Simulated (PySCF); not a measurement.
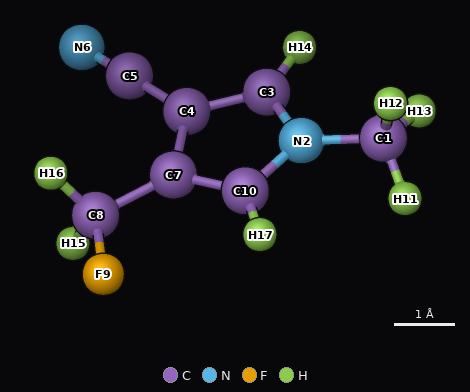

**Figure 1.** The input geometry (ball-and-stick view, seen at a tilt; atoms are numbered from 1 in the order of the input). Bond lengths as drawn: C–C 1.37 to 1.49 Å, C–F 1.37 Å, C–H 1.07 to 1.10 Å and C–N 1.15 to 1.44 Å.

# NMR shielding calculation, with input and output: C$_{7}$H$_{7}$FN$_{2}$

System: C$_{7}$H$_{7}$FN$_{2}$, SMILES Cn1cc(C#N)c(CF)c1.
Method: GIAO WP04/pcSseg-1 NMR shielding, non-relativistic, IEF-PCM water (PySCF 2.14.0).

The geometry comes from this level: GFN2-xTB. Figures and captions count atoms from 1; the log counts them from 0 in places.

### Input
```
{"job": {"xc": "WP04", "basis": "pcSseg-1", "solvent": "water", "kind": "nmr", "pop": false}, "charge": 0, "multiplicity": 1}
C      2.646582    -0.460811    -0.135870
N      1.259322    -0.094152    -0.086877
C      0.776764     1.164266    -0.049170
C     -0.601875     1.104351     0.033188
C     -1.492299     2.182383     0.086840
N     -2.235933     3.055695     0.131997
C     -0.952910    -0.276206     0.049355
C     -2.339316    -0.817347     0.125020
F     -2.328213    -2.190370     0.115612
C      0.221052    -0.974001    -0.023551
H      2.774821    -1.344729    -0.760628
H      3.024826    -0.683964     0.865701
H      3.228788     0.358587    -0.555047
H      1.415814     2.024398    -0.085245
H     -2.941170    -0.495324    -0.734250
H     -2.840608    -0.506825     1.050514
H      0.377357    -2.033920    -0.037500
```

The first line tells a small driver script what to run in PySCF; the rest is the geometry in Å.

Run on 1 CPU thread, shared host.

Launch command:
```bash
OMP_NUM_THREADS=1 python <driver script> task.json out
```

### Output
```
coarse grid: 15152 points
cycle   1  E = -490.6854462551  dE =  1.622e+00  |g| = 9.304e-01  |ddm| = 4.211e+00
cycle   2  E = -490.4277673974  dE =  2.577e-01  |g| = 1.487e+00  |ddm| = 2.222e+00
cycle   3  E = -490.8097665008  dE = -3.820e-01  |g| = 3.704e-01  |ddm| = 1.601e+00
cycle   4  E = -490.8399727918  dE = -3.021e-02  |g| = 9.692e-02  |ddm| = 3.268e-01
cycle   5  E = -490.8415730339  dE = -1.600e-03  |g| = 2.791e-02  |ddm| = 8.646e-02
cycle   6  E = -490.8417210640  dE = -1.480e-04  |g| = 7.767e-03  |ddm| = 2.543e-02
cycle   7  E = -490.8417331250  dE = -1.206e-05  |g| = 3.211e-03  |ddm| = 8.406e-03
cycle   8  E = -490.8417351794  dE = -2.054e-06  |g| = 7.944e-04  |ddm| = 2.517e-03
final grid: 149648 points
cycle   9  E = -490.9341290958  dE = -7.459e-05  |g| = 9.923e-03  |ddm| = 5.771e-02
cycle  10  E = -490.9341143152  dE =  1.478e-05  |g| = 1.359e-02  |ddm| = 1.775e-02
cycle  11  E = -490.9341504498  dE = -3.613e-05  |g| = 2.352e-03  |ddm| = 1.080e-02
cycle  12  E = -490.9341513741  dE = -9.243e-07  |g| = 8.176e-04  |ddm| = 2.209e-03
cycle  13  E = -490.9341515049  dE = -1.308e-07  |g| = 2.651e-04  |ddm| = 7.345e-04
cycle  14  E = -490.9341515185  dE = -1.360e-08  |g| = 7.068e-05  |ddm| = 2.223e-04
cycle  15  E = -490.9341515196  dE = -1.090e-09  |g| = 1.865e-05  |ddm| = 7.110e-05
cycle  16  E = -490.9341515197  dE = -7.412e-11  |g| = 6.847e-06  |ddm| = 1.944e-05
```

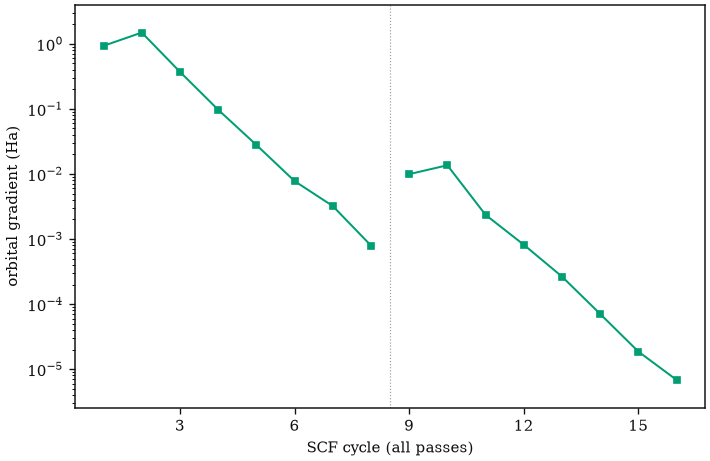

**Figure 2.** Convergence of the self-consistent field: orbital gradient against the SCF cycle. The dotted line marks the change from a coarse to the final integration grid. The first 8 cycles use a coarse grid, the final grid takes over at cycle 9, and the field converges after 16 cycles in all.

```
converged SCF energy = -490.9341515197

GIAO shielding tensors (ppm)
atom      isotropic    diamagn.    paramagn.     s11        s22        s33       span
  0 C      136.116     241.663    -105.547    116.317    116.816    175.215     58.899
  1 N       63.965     335.460    -271.495    -33.427     56.244    169.079    202.506
  2 C       35.442     250.721    -215.279    -38.668     29.026    115.968    154.636
  3 C       84.418     257.426    -173.008     23.724     84.197    145.332    121.608
  4 C       53.619     262.235    -208.616    -64.961    -57.926    283.745    348.706
  5 N      -30.485     344.878    -375.363   -195.690   -118.726    222.962    418.652
  6 C       41.627     263.394    -221.767    -24.327     21.326    127.882    152.209
  7 C       87.630     241.025    -153.395     53.719     65.341    143.828     90.109
  8 F      432.286     475.013     -42.727    414.522    423.441    458.894     44.372
  9 C       50.417     253.412    -202.995    -16.958     47.774    120.433    137.391
 10 H       28.127      27.506       0.621     23.526     27.021     33.834     10.308
 11 H       28.135      26.997       1.138     24.468     25.350     34.587     10.119
 12 H       28.180      26.968       1.211     23.492     27.311     33.736     10.244
 13 H       24.722      32.411      -7.688     21.494     25.407     27.266      5.773
 14 H       25.960      27.244      -1.283     20.972     27.516     29.393      8.421
 15 H       25.951      27.205      -1.254     20.973     27.495     29.387      8.414
 16 H       25.262      34.266      -9.004     21.223     25.856     28.707      7.485
```

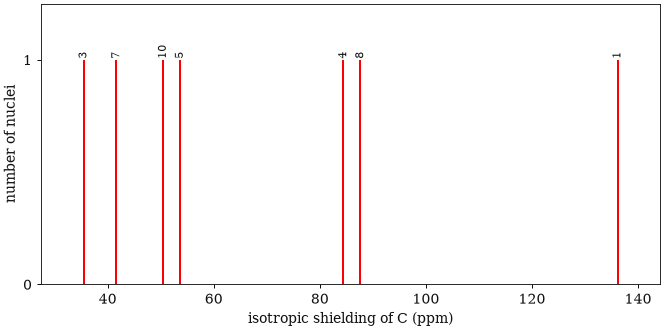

**Figure 3.** Isotropic shieldings of the carbon nuclei in this fixed geometry, labelled by atom number; shielding grows to the right, so chemical shift grows to the left. The least shielded is C3 (35.4 ppm), the most shielded C1 (136.1 ppm).

### Summary

```json
{"quantity": "outcome", "value": "converged"}
{"quantity": "total energy", "value": "−490.934152 hartree"}
{"quantity": "HOMO", "value": "−7.90 eV"}
{"quantity": "LUMO", "value": "−2.59 eV"}
{"quantity": "dipole moment", "value": "7.91 D"}
{"quantity": "isotropic shielding, C", "value": "35.4 to 136.1 ppm"}
{"quantity": "isotropic shielding, N", "value": "−30.5 to 64.0 ppm"}
{"quantity": "isotropic shielding, F", "value": "432.3 ppm"}
{"quantity": "isotropic shielding, H", "value": "24.7 to 28.2 ppm"}
{"quantity": "wall time", "value": "27 s"}
{"quantity": "peak memory", "value": "1.1 GiB"}
```

Hardware: one thread of Intel Xeon Platinum 8581C. The machine was shared with other jobs.
